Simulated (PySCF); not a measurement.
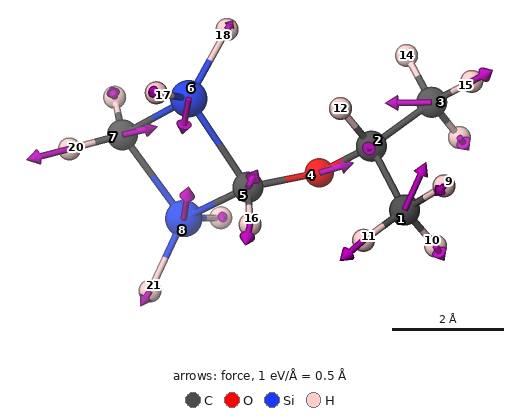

Starting geometry of C$_{5}$H$_{14}$OSi$_{2}$ with the computed forces as purple arrows. Style: ball-and-stick. Shown at a tilt.

The start comes from GFN2-xTB. Its atoms were then displaced at random by about 0.01 Å.

Computed with PBE0-D3(BJ)/def2-SVP geometry optimisation, gas phase in PySCF. 

Q: Is this structure relaxed? If not, where do the atoms go?

A: It isn't relaxed: the largest force vector, on a C atom, is 1.94 eV/Å. The final displacements have little in common with the starting forces (cosine between the two patterns −0.02). The largest moves after the best rigid fit, 1.09 Å, are those of H atoms. By element the largest moves are H 1.09 Å, C 0.54 Å, Si 0.38 Å, O 0.25 Å. Near-neighbour distances that change, for instance: C–H 1.078 → 1.116 Å, C–H 1.065 → 1.100 Å, H–Si 1.461 → 1.496 Å, C–Si 1.934 → 1.903 Å. Bond angles that change, for instance: O–C–Si 114.1° → 124.0°, Si–C–H 114.8° → 105.5°, Si–C–H 113.9° → 105.0°. Among other motions, torsion angles change about C–Si by about 30°, C–Si by about 30°, C–Si by about 25°. After 17 geometry steps the energy has fallen by 34.3 kJ/mol.

Cost: the PBE0-D3(BJ)/def2-SVP geometry optimisation behind this (22 atoms in its input) needed 10 min on one thread of Arm Neoverse N1, with a peak memory of 0.88 GiB. The host was shared, so the time is rough.
